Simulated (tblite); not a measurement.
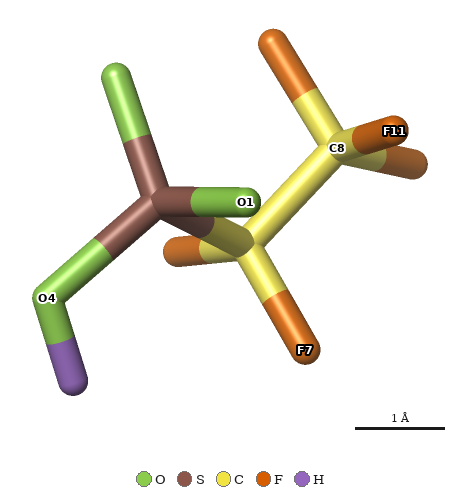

**Figure 1.** The input geometry (stick view, seen at a tilt; atoms are numbered from 1 in the order of the input). Bond lengths as drawn: C–C 1.51 Å, C–F 1.36 to 1.39 Å, C–S 1.78 Å, H–O 0.99 Å and O–S 1.48 to 1.68 Å.

## Geometry relaxation of C2HF5O3S (part 1 of 2)

The run: geometry relaxation of C2HF5O3S, SMILES O=S(=O)(O)C(F)(F)C(F)(F)F. Method and program: GFN2-xTB geometry optimisation, gas phase (tblite 0.8.0).

**Log**
```
step      E/eV     max force
  0   -1192.21328    7.913
  1   -1193.28672    2.034
  2   -1193.47185    1.246
  3   -1193.64341    1.221
  4   -1193.70342    1.117
  5   -1193.74365    0.798
  6   -1193.76239    0.440
  7   -1193.78303    0.626
  8   -1193.81618    0.525
  9   -1193.83464    0.411
 10   -1193.86466    0.461
 11   -1193.88872    0.523
 12   -1193.90396    0.293
 13   -1193.91230    0.371
 14   -1193.91782    0.311
 15   -1193.92316    0.246
 16   -1193.92741    0.116
 17   -1193.92929    0.129
 18   -1193.93236    0.138
 19   -1193.93412    0.115
 20   -1193.93554    0.103
 21   -1193.93659    0.084
 22   -1193.93771    0.098
 23   -1193.93869    0.095
 24   -1193.93947    0.082
 25   -1193.94007    0.068
 26   -1193.94062    0.074
 27   -1193.94114    0.069
 28   -1193.94158    0.066
 29   -1193.94194    0.059
 30   -1193.94226    0.057
 31   -1193.94252    0.047
 32   -1193.94271    0.037
 33   -1193.94287    0.043
 34   -1193.94302    0.042
 35   -1193.94321    0.043
 36   -1193.94341    0.039
 37   -1193.94359    0.035
 38   -1193.94375    0.040
 39   -1193.94392    0.044
 40   -1193.94410    0.040
 41   -1193.94430    0.050
 42   -1193.94453    0.046
 43   -1193.94475    0.054
 44   -1193.94497    0.043
 45   -1193.94521    0.045
 46   -1193.94541    0.045
 47   -1193.94556    0.031
 48   -1193.94565    0.024
 49   -1193.94569    0.017
 50   -1193.94571    0.016
 51   -1193.94573    0.015
 52   -1193.94575    0.016
 53   -1193.94577    0.017
 54   -1193.94580    0.016
 55   -1193.94583    0.023
 56   -1193.94588    0.022
 57   -1193.94593    0.021
 58   -1193.94597    0.020
 59   -1193.94602    0.020
 60   -1193.94609    0.033
 61   -1193.94621    0.041
 62   -1193.94639    0.041
 63   -1193.94656    0.027
 64   -1193.94664    0.021
 65   -1193.94670    0.022
 66   -1193.94677    0.028
 67   -1193.94686    0.031
 68   -1193.94700    0.039
 69   -1193.94720    0.061
 70   -1193.94746    0.046
 71   -1193.94772    0.051
 72   -1193.94789    0.028
 73   -1193.94797    0.039
 74   -1193.94802    0.021
 75   -1193.94810    0.020
 76   -1193.94824    0.029
 77   -1193.94844    0.056
 78   -1193.94869    0.042
 79   -1193.94878    0.057
 80   -1193.94895    0.027
 81   -1193.94901    0.025
 82   -1193.94909    0.016
 83   -1193.94915    0.020
 84   -1193.94922    0.030
 85   -1193.94936    0.040
 86   -1193.94956    0.066
 87   -1193.94989    0.092
 88   -1193.95032    0.093
 89   -1193.95082    0.062
 90   -1193.95113    0.061
 91   -1193.95137    0.058
 92   -1193.95170    0.074
 93   -1193.95212    0.083
 94   -1193.95247    0.053
 95   -1193.95263    0.021
 96   -1193.95266    0.007
```

**Trajectory as extended XYZ (Å, eV, eV/Å), 39 of the 97 frames kept, from step=0 to step=96**
```
12
Properties=species:S:1:pos:R:3:forces:R:3 step=0 energy=-1192.21328
O     0.8037   -1.2981    1.4641    1.3770   3.4130  -3.3610
S     1.0763   -0.4901    0.1912    1.9540  -7.3530   2.1750
O     1.0091   -1.4098   -0.9685    0.9570   3.1360   2.1320
O     2.5618    0.2862    0.3378   -2.5010   0.5290   0.0570
C    -0.2777    0.6568    0.1084   -1.4530   2.7110  -0.2740
F    -0.1727    1.5059   -0.9895    0.0900  -0.5280   1.6210
F    -0.4092    1.3514    1.2899    0.5550  -0.1500  -1.3710
C    -1.5197   -0.1836   -0.0752   -0.3610  -2.2870  -0.7510
F    -1.3296   -0.9000   -1.2506   -1.1770   1.1480   1.3390
F    -2.6826    0.5220   -0.1825    1.5470  -1.2640   0.4330
F    -1.5319   -1.1465    0.9209   -1.2180   1.7410  -1.4590
H     2.4738    1.1052    0.8927    0.2310  -1.0970  -0.5420
12
Properties=species:S:1:pos:R:3:forces:R:3 step=3 energy=-1193.64341
O     0.8546   -1.2359    1.4654    0.4470   0.1250   0.2520
S     1.1377   -0.5895    0.2386   -1.0700  -0.5180  -0.2770
O     1.0742   -1.3398   -0.9645    0.6930   0.4740   0.4200
O     2.4390    0.2732    0.3178    0.0900   0.5040  -0.2750
C    -0.2976    0.6706    0.0987    0.6060  -0.1570   0.1480
F    -0.1637    1.5128   -0.9340    0.1930   0.1920   0.1240
F    -0.3845    1.3714    1.2471    0.1770   0.1100  -0.2090
C    -1.5037   -0.2204   -0.0994   -0.1350   0.2010   0.0070
F    -1.3875   -0.8753   -1.2308   -0.1690  -0.3420  -0.6450
F    -2.6406    0.4632   -0.1608   -0.4010   0.1700   0.0830
F    -1.6012   -1.0926    0.8799   -0.3340  -0.3170   0.3710
H     2.4746    1.0616    0.8808   -0.0970  -0.4410   0.0000
12
Properties=species:S:1:pos:R:3:forces:R:3 step=5 energy=-1193.74365
O     0.8903   -1.2238    1.4979    0.0730  -0.1260   0.2230
S     1.1101   -0.6010    0.2522    0.2040  -0.2240  -0.7380
O     1.1303   -1.3164   -0.9714    0.1130   0.1440   0.6350
O     2.4010    0.2838    0.2886    0.0730   0.2660  -0.3620
C    -0.2737    0.6550    0.1007   -0.3180   0.1810  -0.0760
F    -0.1490    1.5265   -0.9123    0.2780  -0.1090  -0.0320
F    -0.3668    1.3854    1.2268    0.1470  -0.1070   0.0700
C    -1.5053   -0.2192   -0.1070   -0.4450  -0.1990  -0.0490
F    -1.4149   -0.8844   -1.2552   -0.0030   0.0150   0.0900
F    -2.6494    0.4541   -0.1501   -0.1840   0.3430  -0.0550
F    -1.6398   -1.0922    0.8845    0.0930  -0.1460  -0.0140
H     2.4685    1.0317    0.8840   -0.0320  -0.0390   0.3060
12
Properties=species:S:1:pos:R:3:forces:R:3 step=8 energy=-1193.81618
O     0.9275   -1.2190    1.5140    0.1790   0.1700  -0.1910
S     1.1164   -0.6030    0.2502    0.1560   0.3140   0.2080
O     1.1754   -1.3247   -0.9502   -0.0990  -0.4520  -0.2480
O     2.3843    0.3332    0.2308   -0.2140   0.3610   0.1850
C    -0.2995    0.6513    0.0939    0.0900  -0.2160   0.0230
F    -0.1052    1.5200   -0.9088    0.0020  -0.2270  -0.0200
F    -0.3392    1.3777    1.2259   -0.0420  -0.1680   0.0120
C    -1.5519   -0.2250   -0.1113    0.2040   0.3190   0.0450
F    -1.4350   -0.8894   -1.2582   -0.1990   0.1010   0.1520
F    -2.6788    0.4866   -0.1517    0.0030  -0.1710  -0.0140
F    -1.6531   -1.1089    0.8808   -0.1140   0.1650  -0.2200
H     2.4604    1.0005    0.9233    0.0340  -0.1970   0.0650
12
Properties=species:S:1:pos:R:3:forces:R:3 step=10 energy=-1193.86466
O     0.9762   -1.2008    1.5195    0.2150   0.2320  -0.0930
S     1.1350   -0.5932    0.2475   -0.1410  -0.1570  -0.3370
O     1.2107   -1.3547   -0.9372   -0.1700  -0.0850   0.1160
O     2.3485    0.4008    0.1899   -0.1210   0.2660   0.3090
C    -0.3139    0.6340    0.0896    0.4420  -0.1120   0.0700
F    -0.0664    1.4976   -0.9054   -0.1570  -0.2100  -0.0700
F    -0.3172    1.3590    1.2246   -0.1270  -0.1810   0.0070
C    -1.5787   -0.2101   -0.1136    0.2190   0.1440  -0.0080
F    -1.4698   -0.8852   -1.2516   -0.1410   0.1090  -0.1310
F    -2.7035    0.5019   -0.1528    0.0340  -0.1290   0.0320
F    -1.6764   -1.1097    0.8623   -0.1360   0.1770   0.0450
H     2.4565    0.9598    0.9660    0.0830  -0.0550   0.0600
12
Properties=species:S:1:pos:R:3:forces:R:3 step=13 energy=-1193.91230
O     1.0438   -1.1611    1.5175    0.1100   0.0060   0.1160
S     1.1495   -0.5907    0.2266    0.0080  -0.0020   0.0770
O     1.2239   -1.3954   -0.9265   -0.0490   0.0970  -0.0380
O     2.2986    0.4845    0.1806   -0.0430  -0.1530  -0.2800
C    -0.2951    0.6060    0.0882   -0.1640  -0.0200  -0.0890
F    -0.0468    1.4568   -0.9127   -0.0810   0.0100  -0.1150
F    -0.3085    1.3223    1.2259   -0.0010  -0.0870  -0.0070
C    -1.5855   -0.1914   -0.1186   -0.0970  -0.2100  -0.0460
F    -1.5141   -0.8666   -1.2601    0.0550   0.0530  -0.1910
F    -2.7171    0.5081   -0.1498    0.1330   0.2020   0.0440
F    -1.7099   -1.0909    0.8528    0.0340  -0.0050   0.1890
H     2.4625    0.9175    1.0148    0.0950   0.1100   0.3410
12
Properties=species:S:1:pos:R:3:forces:R:3 step=15 energy=-1193.92316
O     1.0633   -1.1517    1.5220    0.0660  -0.0330   0.0670
S     1.1510   -0.5916    0.2246    0.0470   0.1390   0.1980
O     1.2233   -1.3982   -0.9257   -0.0260   0.0380  -0.0870
O     2.2886    0.4985    0.1775    0.0440  -0.0010   0.0610
C    -0.2966    0.5993    0.0840   -0.1680  -0.0530  -0.0860
F    -0.0484    1.4487   -0.9200   -0.0980  -0.0170  -0.0300
F    -0.3078    1.3103    1.2257   -0.0100  -0.0650  -0.0670
C    -1.5904   -0.1975   -0.1219   -0.0170  -0.0320  -0.0100
F    -1.5205   -0.8602   -1.2724   -0.0070   0.0080   0.0050
F    -2.7129    0.5188   -0.1468    0.1270   0.1120   0.0210
F    -1.7154   -1.0870    0.8611    0.0280  -0.0130  -0.0190
H     2.4669    0.9100    1.0307    0.0140  -0.0830  -0.0510
12
Properties=species:S:1:pos:R:3:forces:R:3 step=18 energy=-1193.93236
O     1.0888   -1.1458    1.5330    0.0030   0.0040  -0.0230
S     1.1555   -0.5847    0.2336    0.0210  -0.0340  -0.0530
O     1.2179   -1.3881   -0.9237    0.0200   0.0660   0.0880
O     2.2856    0.5098    0.1813    0.0360   0.0090   0.0060
C    -0.3053    0.5867    0.0731    0.1310   0.0120   0.0430
F    -0.0664    1.4378   -0.9309   -0.0530  -0.0120  -0.0290
F    -0.3121    1.2924    1.2168   -0.0490   0.0540   0.0130
C    -1.5930   -0.2033   -0.1264   -0.0010   0.0330  -0.0030
F    -1.5307   -0.8558   -1.2817   -0.0910  -0.0740   0.0400
F    -2.6957    0.5406   -0.1414   -0.0330   0.0410   0.0000
F    -1.7186   -1.0856    0.8627   -0.0280  -0.0690  -0.0910
H     2.4752    0.8953    1.0422    0.0450  -0.0290   0.0080
12
Properties=species:S:1:pos:R:3:forces:R:3 step=20 energy=-1193.93554
O     1.1059   -1.1412    1.5376   -0.0150   0.0210  -0.0210
S     1.1612   -0.5805    0.2375    0.0340  -0.0130  -0.0450
O     1.2221   -1.3829   -0.9183    0.0320  -0.0230  -0.0100
O     2.2825    0.5227    0.1802    0.0300  -0.0140   0.0320
C    -0.3023    0.5793    0.0705    0.0100   0.0520   0.0360
F    -0.0741    1.4299   -0.9360    0.0050  -0.0020  -0.0320
F    -0.3147    1.2870    1.2124   -0.0370   0.0850   0.0450
C    -1.5962   -0.2011   -0.1288   -0.0220  -0.0510  -0.0040
F    -1.5466   -0.8587   -1.2810   -0.0670  -0.0290  -0.0300
F    -2.6922    0.5537   -0.1388    0.0020   0.0180   0.0090
F    -1.7256   -1.0897    0.8533   -0.0430  -0.0550   0.0010
H     2.4811    0.8808    1.0501    0.0720   0.0110   0.0200
12
Properties=species:S:1:pos:R:3:forces:R:3 step=23 energy=-1193.93869
O     1.1133   -1.1373    1.5381   -0.0220   0.0060  -0.0060
S     1.1683   -0.5768    0.2380   -0.0180   0.0410   0.0150
O     1.2284   -1.3795   -0.9171    0.0230  -0.0240  -0.0430
O     2.2891    0.5264    0.1845    0.0380   0.0010   0.0080
C    -0.3010    0.5797    0.0725   -0.0850  -0.0350  -0.0220
F    -0.0823    1.4246   -0.9428    0.0250  -0.0210   0.0360
F    -0.3236    1.2953    1.2117   -0.0210   0.0060  -0.0660
C    -1.5995   -0.2053   -0.1302   -0.0030  -0.0160   0.0160
F    -1.5662   -0.8649   -1.2825    0.0040   0.0590  -0.0100
F    -2.6867    0.5649   -0.1353    0.0230  -0.0410   0.0250
F    -1.7353   -1.1007    0.8450   -0.0260   0.0150   0.0270
H     2.4966    0.8730    1.0568    0.0620   0.0080   0.0190
12
Properties=species:S:1:pos:R:3:forces:R:3 step=25 energy=-1193.94007
O     1.1149   -1.1345    1.5377   -0.0310  -0.0060  -0.0090
S     1.1703   -0.5739    0.2374   -0.0030   0.0120  -0.0020
O     1.2321   -1.3781   -0.9185    0.0120   0.0420   0.0300
O     2.2951    0.5269    0.1884    0.0110   0.0130   0.0060
C    -0.3049    0.5781    0.0723    0.0190  -0.0470  -0.0200
F    -0.0856    1.4207   -0.9445    0.0140  -0.0220   0.0110
F    -0.3304    1.3001    1.2073   -0.0240  -0.0250  -0.0590
C    -1.6010   -0.2097   -0.1299   -0.0140   0.0230   0.0140
F    -1.5748   -0.8636   -1.2855    0.0290   0.0390   0.0110
F    -2.6822    0.5677   -0.1315   -0.0490  -0.0210   0.0270
F    -1.7417   -1.1050    0.8443   -0.0020   0.0110   0.0050
H     2.5094    0.8708    1.0612    0.0360  -0.0180  -0.0120
12
Properties=species:S:1:pos:R:3:forces:R:3 step=28 energy=-1193.94158
O     1.1157   -1.1309    1.5372   -0.0160  -0.0070   0.0170
S     1.1741   -0.5685    0.2380    0.0130  -0.0160   0.0120
O     1.2399   -1.3731   -0.9170    0.0120   0.0290  -0.0010
O     2.2997    0.5329    0.1918   -0.0290   0.0030   0.0150
C    -0.3071    0.5707    0.0692    0.0190   0.0370   0.0010
F    -0.0854    1.4121   -0.9470    0.0080  -0.0160  -0.0640
F    -0.3394    1.3010    1.1967    0.0010  -0.0020   0.0460
C    -1.6063   -0.2113   -0.1285   -0.0120   0.0080  -0.0090
F    -1.5830   -0.8576   -1.2877    0.0050  -0.0090  -0.0090
F    -2.6852    0.5692   -0.1235   -0.0410  -0.0040   0.0180
F    -1.7502   -1.1084    0.8432    0.0190  -0.0030  -0.0050
H     2.5281    0.8632    1.0664    0.0210  -0.0200  -0.0210
12
Properties=species:S:1:pos:R:3:forces:R:3 step=30 energy=-1193.94226
O     1.1147   -1.1300    1.5382    0.0030  -0.0040   0.0140
S     1.1766   -0.5666    0.2396   -0.0290   0.0010   0.0220
O     1.2456   -1.3686   -0.9163    0.0090  -0.0090  -0.0300
O     2.2995    0.5365    0.1932   -0.0220   0.0010   0.0140
C    -0.3069    0.5694    0.0679   -0.0450   0.0350   0.0010
F    -0.0836    1.4066   -0.9521    0.0020  -0.0170  -0.0320
F    -0.3432    1.3014    1.1943    0.0210   0.0120   0.0280
C    -1.6100   -0.2105   -0.1283    0.0110   0.0010  -0.0090
F    -1.5866   -0.8552   -1.2886   -0.0130   0.0010  -0.0070
F    -2.6906    0.5689   -0.1183    0.0150  -0.0190   0.0040
F    -1.7529   -1.1103    0.8415    0.0280   0.0060  -0.0080
H     2.5385    0.8577    1.0677    0.0200  -0.0070   0.0020
12
Properties=species:S:1:pos:R:3:forces:R:3 step=33 energy=-1193.94287
O     1.1141   -1.1296    1.5404   -0.0020  -0.0060  -0.0130
S     1.1751   -0.5655    0.2417   -0.0180   0.0030  -0.0080
O     1.2505   -1.3642   -0.9170   -0.0160  -0.0010   0.0190
O     2.2965    0.5393    0.1965   -0.0140   0.0090   0.0070
C    -0.3100    0.5712    0.0667    0.0050  -0.0140  -0.0010
F    -0.0830    1.3999   -0.9597   -0.0080   0.0030   0.0210
F    -0.3445    1.3031    1.1939    0.0150   0.0220  -0.0340
C    -1.6118   -0.2101   -0.1291    0.0030  -0.0010   0.0030
F    -1.5910   -0.8526   -1.2906   -0.0070   0.0070   0.0000
F    -2.6937    0.5669   -0.1133    0.0010  -0.0030  -0.0070
F    -1.7515   -1.1114    0.8397    0.0330  -0.0120  -0.0020
H     2.5504    0.8522    1.0696    0.0080  -0.0080   0.0130
12
Properties=species:S:1:pos:R:3:forces:R:3 step=35 energy=-1193.94321
O     1.1134   -1.1302    1.5405   -0.0140  -0.0070  -0.0040
S     1.1722   -0.5643    0.2426    0.0270  -0.0080  -0.0090
O     1.2511   -1.3622   -0.9165   -0.0260   0.0040   0.0200
O     2.2935    0.5413    0.1996   -0.0110   0.0160   0.0020
C    -0.3121    0.5715    0.0659    0.0420  -0.0070  -0.0050
F    -0.0838    1.3965   -0.9625   -0.0040   0.0220   0.0020
F    -0.3437    1.3063    1.1909    0.0000   0.0240  -0.0250
C    -1.6120   -0.2101   -0.1292   -0.0080  -0.0080   0.0040
F    -1.5940   -0.8504   -1.2918    0.0050  -0.0030  -0.0060
F    -2.6946    0.5651   -0.1112   -0.0200   0.0060   0.0070
F    -1.7468   -1.1130    0.8385    0.0160  -0.0220   0.0050
H     2.5579    0.8488    1.0718   -0.0060  -0.0180   0.0070
12
Properties=species:S:1:pos:R:3:forces:R:3 step=38 energy=-1193.94375
O     1.1087   -1.1326    1.5403   -0.0010   0.0050   0.0130
S     1.1701   -0.5627    0.2446    0.0100   0.0010   0.0090
O     1.2491   -1.3591   -0.9149   -0.0110  -0.0130  -0.0190
O     2.2883    0.5461    0.2050    0.0130   0.0070  -0.0050
C    -0.3119    0.5725    0.0638   -0.0080   0.0230  -0.0150
F    -0.0851    1.3939   -0.9675    0.0060   0.0160  -0.0260
F    -0.3426    1.3159    1.1829   -0.0110   0.0060   0.0030
C    -1.6126   -0.2107   -0.1287    0.0130  -0.0040  -0.0010
F    -1.5978   -0.8471   -1.2937    0.0110  -0.0010  -0.0010
F    -2.6984    0.5609   -0.1057    0.0110  -0.0190   0.0330
F    -1.7367   -1.1185    0.8365   -0.0150  -0.0010  -0.0030
H     2.5701    0.8407    1.0761   -0.0200  -0.0220   0.0110
12
Properties=species:S:1:pos:R:3:forces:R:3 step=40 energy=-1193.94410
O     1.1054   -1.1337    1.5411    0.0150   0.0220  -0.0070
S     1.1701   -0.5620    0.2460   -0.0360   0.0170  -0.0060
O     1.2462   -1.3575   -0.9148    0.0080  -0.0050  -0.0020
O     2.2866    0.5490    0.2081    0.0200  -0.0200  -0.0060
C    -0.3113    0.5751    0.0612   -0.0290   0.0140  -0.0070
F    -0.0861    1.3941   -0.9729    0.0050  -0.0080  -0.0080
F    -0.3435    1.3227    1.1777   -0.0090  -0.0030  -0.0030
C    -1.6117   -0.2117   -0.1284    0.0180   0.0080   0.0000
F    -1.5989   -0.8453   -1.2951    0.0090   0.0050   0.0090
F    -2.6997    0.5569   -0.0992    0.0210  -0.0200   0.0250
F    -1.7316   -1.1222    0.8351   -0.0010   0.0080  -0.0120
H     2.5758    0.8339    1.0798   -0.0200  -0.0170   0.0170
12
Properties=species:S:1:pos:R:3:forces:R:3 step=43 energy=-1193.94475
O     1.0983   -1.1329    1.5410    0.0030   0.0410  -0.0150
S     1.1649   -0.5585    0.2469   -0.0040   0.0010  -0.0280
O     1.2387   -1.3544   -0.9145    0.0140   0.0210   0.0210
O     2.2871    0.5486    0.2146   -0.0050  -0.0430  -0.0320
C    -0.3128    0.5832    0.0554    0.0210  -0.0170   0.0180
F    -0.0889    1.3949   -0.9849   -0.0050  -0.0230   0.0150
F    -0.3471    1.3368    1.1674   -0.0100   0.0060  -0.0040
C    -1.6066   -0.2134   -0.1275   -0.0160   0.0050   0.0050
F    -1.5969   -0.8413   -1.2968   -0.0020   0.0060  -0.0040
F    -2.6992    0.5462   -0.0828   -0.0270   0.0190  -0.0110
F    -1.7183   -1.1291    0.8318    0.0420  -0.0090   0.0010
H     2.5823    0.8192    1.0883   -0.0110  -0.0080   0.0350
12
Properties=species:S:1:pos:R:3:forces:R:3 step=45 energy=-1193.94521
O     1.0953   -1.1291    1.5398   -0.0150   0.0230   0.0220
S     1.1614   -0.5553    0.2459    0.0420  -0.0160   0.0040
O     1.2365   -1.3524   -0.9137    0.0010   0.0040  -0.0240
O     2.2881    0.5464    0.2171    0.0110  -0.0020   0.0050
C    -0.3138    0.5866    0.0533    0.0160  -0.0100   0.0120
F    -0.0899    1.3931   -0.9904   -0.0060  -0.0070   0.0020
F    -0.3496    1.3446    1.1617   -0.0060   0.0120   0.0070
C    -1.6053   -0.2135   -0.1266   -0.0150  -0.0030   0.0030
F    -1.5964   -0.8385   -1.2975   -0.0160   0.0140  -0.0130
F    -2.7008    0.5416   -0.0744   -0.0210   0.0070  -0.0160
F    -1.7082   -1.1335    0.8294    0.0300  -0.0070   0.0110
H     2.5839    0.8092    1.0942   -0.0220  -0.0150  -0.0130
12
Properties=species:S:1:pos:R:3:forces:R:3 step=48 energy=-1193.94565
O     1.0905   -1.1229    1.5410   -0.0020  -0.0060   0.0120
S     1.1612   -0.5538    0.2453    0.0010   0.0010   0.0120
O     1.2344   -1.3500   -0.9151   -0.0010  -0.0070  -0.0060
O     2.2910    0.5436    0.2192    0.0150   0.0070  -0.0010
C    -0.3137    0.5897    0.0521   -0.0110   0.0040  -0.0060
F    -0.0913    1.3913   -0.9959    0.0000   0.0010  -0.0030
F    -0.3528    1.3545    1.1559    0.0060  -0.0060   0.0010
C    -1.6045   -0.2138   -0.1255    0.0090   0.0000  -0.0020
F    -1.5976   -0.8340   -1.2992   -0.0190   0.0140  -0.0040
F    -2.7038    0.5360   -0.0666    0.0090  -0.0170   0.0000
F    -1.6951   -1.1387    0.8276   -0.0010   0.0060  -0.0010
H     2.5829    0.7973    1.0998   -0.0050   0.0040  -0.0030
12
Properties=species:S:1:pos:R:3:forces:R:3 step=51 energy=-1193.94573
O     1.0901   -1.1221    1.5422    0.0020   0.0010  -0.0050
S     1.1614   -0.5533    0.2461    0.0000   0.0020  -0.0040
O     1.2341   -1.3493   -0.9148    0.0010   0.0000   0.0150
O     2.2919    0.5443    0.2201   -0.0020  -0.0090  -0.0010
C    -0.3141    0.5902    0.0510    0.0080  -0.0010  -0.0020
F    -0.0920    1.3903   -0.9981    0.0020   0.0030   0.0000
F    -0.3532    1.3559    1.1542    0.0030  -0.0030  -0.0010
C    -1.6040   -0.2141   -0.1257   -0.0050   0.0000  -0.0030
F    -1.6005   -0.8316   -1.3006   -0.0050   0.0000  -0.0050
F    -2.7039    0.5340   -0.0642   -0.0070   0.0040   0.0080
F    -1.6929   -1.1396    0.8269    0.0040  -0.0040  -0.0040
H     2.5843    0.7946    1.1014   -0.0010   0.0090   0.0020
```

Time and hardware: the GFN2-xTB geometry optimisation behind this (12 atoms in its input) took 0.86 s on 2 threads of AMD EPYC 7B13, with a peak memory of 0.18 GiB. The host was shared with other jobs.
